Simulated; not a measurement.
**Strength of the Te–H bond: TeH(CF3) → CTeF3 + H**

Species: TeH(CF3), singlet; CTeF3 `FC(F)(F)[Te]`, doublet; H atom, doublet. 

Shapes, held fixed at every level: PBE0-D4/def2-TZVP. Programs: an electronic-structure code. The zero-point and thermal change to 298 K, harmonic and unscaled (PBE0-D4/def2-TZVP), is -13.9 kJ/mol.

| level | kind | ΔH(298 K) (kJ/mol) | less CCSD(T)/def2-TZVPP | core time (sum over the molecules) |
| --- | --- | --- | --- | --- |
| HF/def2-SVP | Hartree–Fock | +193.5 | -102.0 | – |
| HF/def2-TZVPP | Hartree–Fock | +196.1 | -99.4 | – |
| PBE-D4/def2-TZVPP | GGA | +292.1 | -3.4 | 16 s |
| B3LYP-D4/def2-TZVPP | global hybrid | +295.4 | -0.1 | 32 s |
| wB97M-V/def2-TZVPP | range-separated hybrid | +292.4 | -3.1 | 98 s |
| wB97X-V/def2-TZVPP | range-separated hybrid | +296.4 | +0.9 | 63 s |
| CCSD(T)/def2-SVP | coupled cluster or CI | +277.0 | -18.5 | 27 s |
| CCSD(T)/def2-TZVPP | coupled cluster or CI | +295.5 | 0.0 | 8.4 min |

The highest level, CCSD(T)/def2-TZVPP, gives ΔH(298 K) = +295.5 kJ/mol; the levels span +193.5 to +296.4. The column of differences is taken from that level and isn't an error. Hartree–Fock misses the correlation of the pair that is broken and comes out low. No measured value is set beside it here. Open shells run unrestricted. For atoms past krypton def2 sets carry core potentials with scalar relativity. Outer-core shells of Te are correlated, in sets that cover them unevenly. Core time is wall time times threads, on shared x86 and Arm servers, and rough.

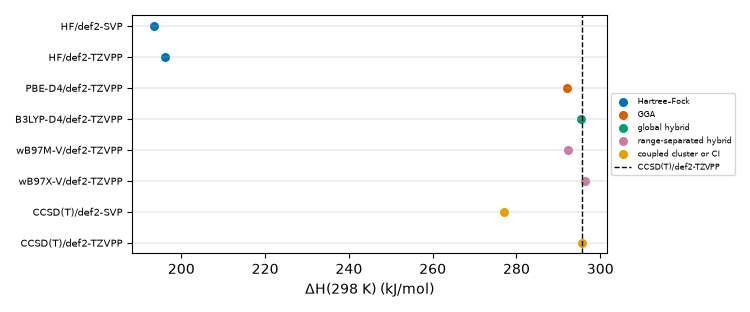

The values of the table, level by level.

Time and hardware: 21 timed runs behind this (inputs of 5 to 11 atoms) needed 1 s to 7 min of wall time each (median 6.5 s), on 2 to 4 threads of AMD EPYC 9R45 or Intel Xeon Platinum 8488C (where recorded). Among them: PBE-D4/def2-TZVPP single point (3 runs, 5 to 6 atoms), 1 to 16 s each; CCSD(T)/def2-TZVPP single point (4 runs, 5 to 11 atoms), 42 s to 7 min each. This isn't a like-for-like benchmark. Some hosts were shared, so the times are rough. The program was a development build.
